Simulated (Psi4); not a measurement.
# Excited-state calculation of SiH₂Cl₂

SiH₂Cl₂, computed with TDDFT (SVWN-RPA)/aug-cc-pVDZ, RKS (Psi4 1.11).

The geometry was optimised with SVWN-RPA/aug-cc-pVDZ.

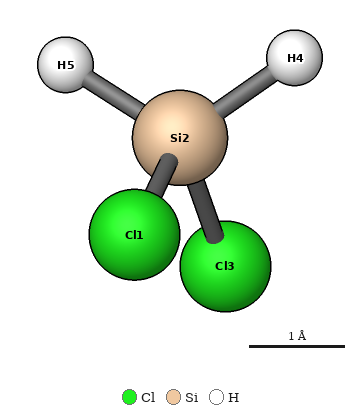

*The input geometry (ball-and-stick view, seen at an oblique angle; atoms are numbered from 1 in the order of the input).*

Bond lengths as drawn: Cl–Si 2.07 Å and H–Si 1.50 Å.

**The input (input.inp)**
```python
memory 1.6 GB

molecule m {
  0 1
  Cl
  Si 1 r2
  Cl 2 r3 1 a3
  H 2 r4 1 a4 3 d4
  H 2 r5 4 a5 1 d5

  r2 = 2.065923
  r3 = 2.065925
  a3 = 109.46426
  r4 = 1.495563
  a4 = 108.2209
  d4 = -117.74136
  r5 = 1.495564
  a5 = 114.42392
  d5 = 120.73263
  symmetry c1
}

set basis aug-cc-pVDZ
set save_jk true

from psi4.driver.procrouting.response.scf_response import tdscf_excitations
energy_value, wavefunction = energy("svwn", return_wfn=True)
states = tdscf_excitations(wavefunction, states=4, tda=False)
```

Machine: 1 thread of Intel Xeon (Granite Rapids), 64 GiB of memory available, shared host.

Launched with:
```bash
psi4 -n 1 input.inp input.out
```

**Output**
```
Psi4 1.11 release

   => Loading Basis Set <=

    Name: AUG-CC-PVDZ
    Role: ORBITAL
    Keyword: BASIS

         ---------------------------------------------------------
                                   SCF
                              RKS Reference
                        1 Threads,   1525 MiB Core
         ---------------------------------------------------------

  ==> Geometry <==

    Molecular point group: c1
    Full point group: C1

    Geometry (in Angstrom), charge = 0, multiplicity = 1:

       Center              X                  Y                   Z               Mass
    ------------   -----------------  -----------------  -----------------  -----------------
         CL          -0.000000018787     0.668280481830    -1.593317154045    34.968852682000
         SI          -0.000000018787     0.668280481830     0.472605845955    27.976926534650
         CL          -0.000000018787    -1.279575933341     1.161010880438    34.968852682000
         H           -1.257288905224     1.329530108041     0.940240612463     1.007825032230
         H            1.257290730435     1.329529310666     0.940239929808     1.007825032230

  Running in c1 symmetry.

  Rotational constants: A =      0.45468  B =      0.08338  C =      0.07239 [cm^-1]
  Rotational constants: A =  13630.98918  B =   2499.80663  C =   2170.21582 [MHz]
  Nuclear repulsion =  189.764924575327967

  Charge       = 0
  Multiplicity = 1
  Electrons    = 50
  Nalpha       = 25
  Nbeta        = 25

  ==> Algorithm <==

  SCF Algorithm Type is DF.
  DIIS enabled.
  MOM disabled.
  Fractional occupation disabled.
  Guess Type is SAD.
  Energy threshold   = 1.00e-06
  Density threshold  = 1.00e-06
  Integral threshold = 1.00e-12

  ==> Primary Basis <==

  Basis Set: AUG-CC-PVDZ
    Blend: AUG-CC-PVDZ
    Number of shells: 43
    Number of basis functions: 99
    Number of Cartesian functions: 105
    Spherical Harmonics?: true
    Max angular momentum: 2

  ==> DFT Potential <==

   => LibXC <=

    Version 7.1.2

   => Composite Functional: SVWN <=

    Slater exchange
    Vosko, Wilk & Nusair (VWN5_RPA)

    Deriv               =              1
    GGA                 =          FALSE
    Meta                =          FALSE

    Exchange Hybrid     =          FALSE
    MP2 Hybrid          =          FALSE

   => Exchange Functionals <=

    1.0000         XC_LDA_X

   => Correlation Functionals <=

    1.0000   XC_LDA_C_VWN_RPA

   => LibXC Density Thresholds  <==

    XC_LDA_C_VWN_RPA:  1.00E-15
    XC_LDA_X:  1.00E-15

   => Molecular Quadrature <=

    Radial Scheme          =       TREUTLER
    Pruning Scheme         =           NONE
    Nuclear Scheme         =       TREUTLER

    Blocking Scheme        =         OCTREE
    BS radius alpha        =              1
    Pruning alpha          =              1
    Radial Points          =             75
    Spherical Points       =            302
    Total Points           =         110033
    Total Blocks           =            925
    Max Points             =            255
    Max Functions          =             99
    Weights Tolerance      =       1.00E-15

   => Loading Basis Set <=

    Name: (AUG-CC-PVDZ AUX)
    Role: JKFIT
    Keyword: DF_BASIS_SCF

  ==> Integral Setup <==

  DFHelper Memory: AOs need 0.036 GiB; user supplied 1.043 GiB.
  SCF_SUBTYPE=INCORE selected. In-core MEM_DF algorithm will be used.
  Using in-core AOs.

  ==> MemDFJK: Density-Fitted J/K Matrices <==

    J tasked:                   Yes
    K tasked:                    No
    wK tasked:                   No
    Memory [MiB]:              1068
    Algorithm:                 Core
    Schwarz Cutoff:           1E-12
    Mask sparsity (%):       0.0000
    Fitting Condition:        1E-10

   => Auxiliary Basis Set <=

  Basis Set: (AUG-CC-PVDZ AUX)
    Blend: AUG-CC-PVDZ-JKFIT
    Number of shells: 144
    Number of basis functions: 448
    Number of Cartesian functions: 520
    Spherical Harmonics?: true
    Max angular momentum: 3

  Cached 100.0% of DFT collocation blocks in 0.075 [GiB].

  Minimum eigenvalue in the overlap matrix is 6.3864312200E-04.
  Reciprocal condition number of the overlap matrix is 8.7113256005E-05.
    Using symmetric orthogonalization.

  ==> Pre-Iterations <==

  SCF Guess: Superposition of Atomic Densities via on-the-fly atomic UHF (no occupation information).

   -------------------------
    Irrep   Nso     Nmo
   -------------------------
     A         99      99
   -------------------------
    Total      99      99
   -------------------------

  ==> Iterations <==

                           Total Energy        Delta E     RMS |[F,P]|

   @DF-RKS iter SAD: -1207.94562742250446   -1.20795e+03   0.00000e+00
   @DF-RKS iter   1: -1207.97655377736010   -3.09264e-02   3.54579e-03 ADIIS/DIIS
   @DF-RKS iter   2: -1207.96708288098512    9.47090e-03   3.83655e-03 ADIIS/DIIS
   @DF-RKS iter   3: -1208.05694077668568   -8.98579e-02   7.17954e-04 ADIIS/DIIS
   @DF-RKS iter   4: -1208.05979013804222   -2.84936e-03   2.08988e-04 ADIIS/DIIS
   @DF-RKS iter   5: -1208.06004938280944   -2.59245e-04   4.07149e-05 DIIS
   @DF-RKS iter   6: -1208.06006177093354   -1.23881e-05   1.08941e-05 DIIS
   @DF-RKS iter   7: -1208.06006255004490   -7.79111e-07   1.57020e-06 DIIS
   @DF-RKS iter   8: -1208.06006256646492   -1.64200e-08   1.99948e-07 DIIS
  Energy and wave function converged.

  ==> Post-Iterations <==

   Electrons on quadrature grid:
      Ntotal   =   49.9999601229 ; deviation = -3.988e-05

    Orbital Energies [Eh]
    ---------------------

    Doubly Occupied:

       1A   -100.345440     2A   -100.345439     3A    -65.238417
       4A     -9.173425     5A     -9.173406     6A     -7.031145
       7A     -7.031145     8A     -7.023893     9A     -7.023889
      10A     -7.023412    11A     -7.023412    12A     -5.126633
      13A     -3.570679    14A     -3.568576    15A     -3.565319
      16A     -0.801508    17A     -0.778555    18A     -0.528895
      19A     -0.403851    20A     -0.395528    21A     -0.392371
      22A     -0.330806    23A     -0.325610    24A     -0.316636
      25A     -0.305101

    Virtual:

      26A     -0.071714    27A     -0.064658    28A     -0.043362
      29A     -0.010632    30A      0.002688    31A      0.014500
      32A      0.015240    33A      0.023372    34A      0.049697
      35A      0.058828    36A      0.063685    37A      0.066515
      38A      0.077424    39A      0.080592    40A      0.085777
      41A      0.108499    42A      0.110707    43A      0.125973
      44A      0.142683    45A      0.160464    46A      0.172253
      47A      0.173433    48A      0.189808    49A      0.221457
      50A      0.248083    51A      0.271703    52A      0.275837
      53A      0.282848    54A      0.293912    55A      0.330213
      56A      0.341015    57A      0.370119    58A      0.381325
      59A      0.392636    60A      0.395534    61A      0.396139
      62A      0.407131    63A      0.436052    64A      0.452377
      65A      0.476642    66A      0.506417    67A      0.535113
      68A      0.539846    69A      0.567070    70A      0.590817
      71A      0.669133    72A      0.684014    73A      0.696578
      74A      0.723290    75A      0.766471    76A      0.813123
      77A      0.814367    78A      0.844307    79A      0.872317
      80A      0.983097    81A      1.020486    82A      1.090360
      83A      1.096311    84A      1.105385    85A      1.125949
      86A      1.137365    87A      1.152766    88A      1.184469
      89A      1.189637    90A      1.193135    91A      1.226014
      92A      1.405333    93A      1.421996    94A      1.521166
      95A      1.600200    96A      1.638854    97A      1.703622
      98A      1.821185    99A      1.943682

    Final Occupation by Irrep:
              A
    DOCC [    25 ]
    NA   [    25 ]
    NB   [    25 ]

  @DF-RKS Final Energy: -1208.06006256646492

   => Energetics <=

    Nuclear Repulsion Energy =            189.7649245753279672
    One-Electron Energy =               -2050.7988342329072111
    Two-Electron Energy =                 727.9581522175884629
    DFT Exchange-Correlation Energy =     -74.9843051264740410
    Empirical Dispersion Energy =           0.0000000000000000
    VV10 Nonlocal Energy =                  0.0000000000000000
    Total Energy =                      -1208.0600625664649215

Computation Completed

Properties will be evaluated at   0.000000,   0.000000,   0.000000 [a0]

Properties computed using the SCF density matrix

 Multipole Moments:

 ------------------------------------------------------------------------------------
     Multipole            Electronic (a.u.)      Nuclear  (a.u.)        Total (a.u.)
 ------------------------------------------------------------------------------------

 L = 1.  Multiply by 2.5417464519 to convert [e a0] to [Debye]
 Dipole X            :         -0.0000023            0.0000017           -0.0000005
 Dipole Y            :         -2.6156145            3.0669565            0.4513421
 Dipole Z            :         -1.8497600            2.1689440            0.3191840
 Magnitude           :                                                    0.5528002

 ------------------------------------------------------------------------------------

	total time  =          3 seconds =       0.05 minutes

******************************************************************************************
**********                               WARNING                                **********
**********       The names of excited state variables changed between 1.5       **********
**********     and 1.6. For a quick solution, remove the symmetry specifier     **********
**********   from the variable name. For full details, see 'Notes on Psivars'   **********
**********                        in the documentation.                         **********
******************************************************************************************

         ---------------------------------------------------------
                         TDSCF excitation energies
         ---------------------------------------------------------

  ==> Options <==

     Residual threshold  : 1.0000e-04
     Initial guess       : denominators
     Reference           : RHF
     Solver type         : RPA (Hamiltonian)

  ==> Requested Excitations <==

      4 singlet states with A symmetry

  ==> Seeking the lowest 4 singlet states with A symmetry

                        Generalized Hamiltonian Solver

  ==> Options <==

    Max number of iterations        = 60
    Eigenvector tolerance           = 1.0000e-04
    Max number of expansion vectors = 800

  => Iterations <=
                              Max[D[value]]     Max[|R|]   # vectors
  HamiltonianSolver iter   1:   2.60907e-01  9.18410e-02     16
  HamiltonianSolver iter   2:   2.34368e-03  4.34846e-02     20
  HamiltonianSolver iter   3:   4.31855e-04  1.92076e-02     28
  HamiltonianSolver iter   4:   5.10819e-05  8.14855e-03     36
  HamiltonianSolver iter   5:   1.07499e-05  3.57340e-03     44
  HamiltonianSolver iter   6:   1.50827e-06  1.94769e-03     52
  HamiltonianSolver iter   7:   3.49911e-07  9.62666e-04     60
  HamiltonianSolver iter   8:   1.02120e-03  4.98575e-02     68
  HamiltonianSolver iter   9:   4.43101e-04  1.92464e-02     74
  HamiltonianSolver iter  10:   5.53559e-05  7.67591e-03     78
  HamiltonianSolver iter  11:   7.63290e-06  3.80927e-03     82
  HamiltonianSolver iter  12:   1.40077e-06  2.14151e-03     84
  HamiltonianSolver iter  13:   3.55755e-07  1.17404e-03     86
  HamiltonianSolver iter  14:   8.25880e-08  6.19441e-04     88
  HamiltonianSolver iter  15:   1.91362e-08  2.59539e-04     90
  HamiltonianSolver iter  16:   2.94976e-09  1.21713e-04     92
  HamiltonianSolver iter  17:   6.87787e-10  9.28293e-05     94      Converged

******************************************************************************************
**********                               WARNING                                **********
**********  Length-gauge rotatory strengths are **NOT** gauge-origin invariant  **********
******************************************************************************************

                                    Excitation Energy         Total Energy        Oscillator Strength             Rotatory Strength
     #   Sym: GS->ES (Trans)        au              eV              au          au (length)    au (velocity)    au (length)    au (velocity)
    ---- -------------------- --------------- --------------- --------------- --------------- --------------- --------------- ---------------
     1        A->A (1 A)       0.23779         6.47061        -1207.82227      0.0117          0.0104         -0.0000         -0.0000
     2        A->A (1 A)       0.24440         6.65045        -1207.81566      0.0000          0.0000         -0.0000          0.0000
     3        A->A (1 A)       0.25679         6.98774        -1207.80327      0.0319          0.0333          0.0000          0.0000
     4        A->A (1 A)       0.25730         7.00156        -1207.80276      0.0123          0.0114          0.0000          0.0000

Contributing excitations and de-excitations
Only contributions with abs(coeff) > 1.00e-01 will be printed:

Excited State    1 (1 A):   0.23779 au   191.61 nm f = 0.0117
  Sums of squares: Xssq =  1.000402e+00; Yssq =  4.021974e-04; Xssq - Yssq =  1.000000e+00
     25a  ->  26a     0.992927 (98.590%)

Excited State    2 (1 A):   0.24440 au   186.43 nm f = 0.0000
  Sums of squares: Xssq =  1.000351e+00; Yssq =  3.505780e-04; Xssq - Yssq =  1.000000e+00
     23a  ->  26a    -0.132222 ( 1.748%)
     25a  ->  27a     0.989046 (97.821%)

Excited State    3 (1 A):   0.25679 au   177.43 nm f = 0.0319
  Sums of squares: Xssq =  1.001441e+00; Yssq =  1.441144e-03; Xssq - Yssq =  1.000000e+00
     22a  ->  27a     0.253980 ( 6.451%)
     24a  ->  26a    -0.958672 (91.905%)

Excited State    4 (1 A):   0.25730 au   177.08 nm f = 0.0123
  Sums of squares: Xssq =  1.000535e+00; Yssq =  5.352958e-04; Xssq - Yssq =  1.000000e+00
     22a  ->  26a     0.207948 ( 4.324%)
     24a  ->  27a     0.970856 (94.256%)

******************************************************************************************
**********                               WARNING                                **********
**********       The names of excited state variables changed between 1.5       **********
**********     and 1.6. For a quick solution, remove the symmetry specifier     **********
**********   from the variable name. For full details, see 'Notes on Psivars'   **********
**********                        in the documentation.                         **********
******************************************************************************************

    Psi4 run time: 0:00:18.47
```

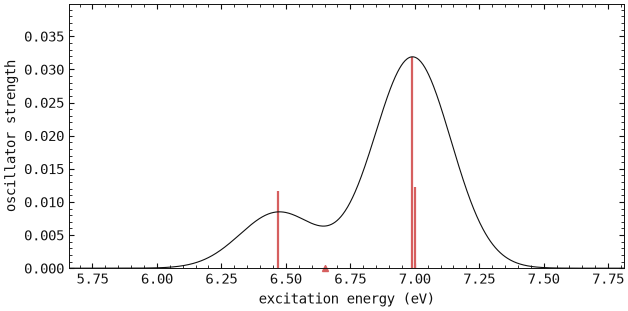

*Computed excitations as sticks (degenerate states added up, dark ones marked on the axis), with a Gaussian envelope of 0.35 eV full width at half maximum, scaled to the tallest.*

Of the 4 states the lowest lies at 6.47 eV (f = 0.012); the strongest line is at 6.99 eV, or 177 nm (f = 0.032).

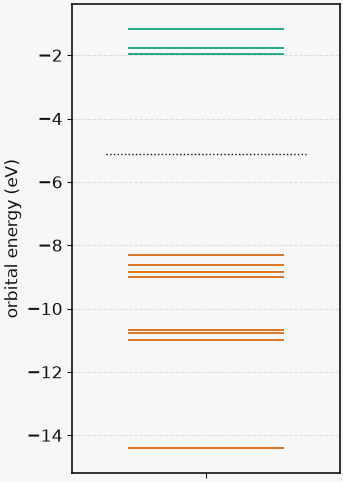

*Orbital energies near the frontier; the dotted line parts filled from empty levels, and levels within 0.02 eV of each other stand side by side.*

Highest filled −8.30 eV, lowest empty −1.95 eV, 6.35 eV apart.

**Summary**

- outcome: converged
- total energy: −1208.060063 hartree
- basis functions: 99
- HOMO: −8.30 eV
- LUMO: −1.95 eV
- dipole moment: 1.41 D
- lowest excitation: 6.47 eV
- wall time: 20 s
- peak memory: 0.34 GiB
